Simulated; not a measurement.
# GeS₂: electron bands

A single layer of GeS₂ with a hexagonal cell, 2.8 Å from its lowest to its highest nuclei; a = 3.368 Å in the plane. The plot shows bands calculated with the LDA functional and spin–orbit coupling (a plane-wave cutoff of 420 eV and 9 × 9 × 1 k-points). Dots are the computed points. Zero is the top of the valence band.

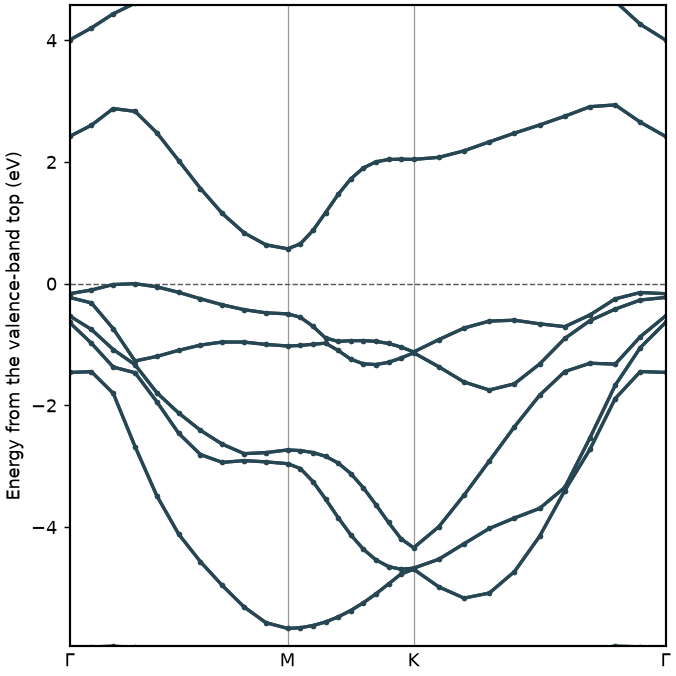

On the lines shown, the highest filled state is between Γ and M (about 30 % of the way from Γ), the lowest empty one at M. That makes an indirect gap of 0.57 eV. Vertical transitions start at 1.07 eV, at M. The uppermost set of filled bands, five in number, spans 5.7 eV on these lines. LDA as a rule gives too small a gap, so the measured one is probably larger.

| point | highest filled (eV) | lowest empty (eV) | difference (eV) |
| --- | --- | --- | --- |
| Γ | −0.16 | 2.42 | 2.58 |
| M | −0.50 | 0.57 | 1.07 |
| K | −1.12 | 2.04 | 3.16 |

Run time: 20 s on 4 threads of Arm Neoverse V1, shared host (SCF and bands, LDA, spin-orbit, GeS2, 3 atoms, k-mesh 9×9×1, cutoff 420 eV).
